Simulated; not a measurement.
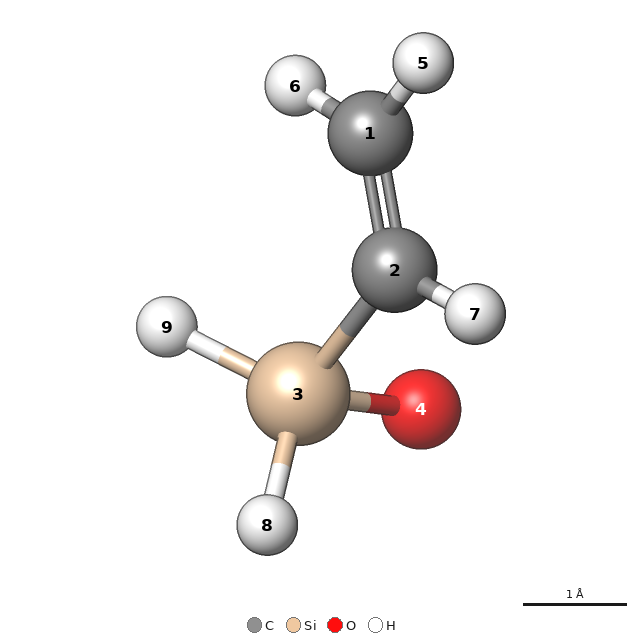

The view is orthographic, and the bar gives the scale. Charge 0, doublet. Computed geometry: PBE-D4/def2-SVP optimisation. No frequency run is at hand to confirm it as a minimum.

Give an XYZ file in the frame of the picture: x to the right, y up, z towards the viewer, origin at the mean of the atomic positions.

```xyz
9
C2H5OSi
C    0.24   1.43   0.52
C    0.47   0.10   0.53
Si  -0.46  -1.11  -0.61
O    0.73  -1.26  -1.75
H    0.75   2.11   1.22
H   -0.49   1.89  -0.17
H    1.26  -0.33   1.18
H   -0.76  -2.38   0.14
H   -1.74  -0.45  -1.07
```

Time and hardware: the calculation behind this (9 atoms in its input) took 25 s on 4 threads of Arm Neoverse V1. The host was shared, so the time is rough. The program was a development build.
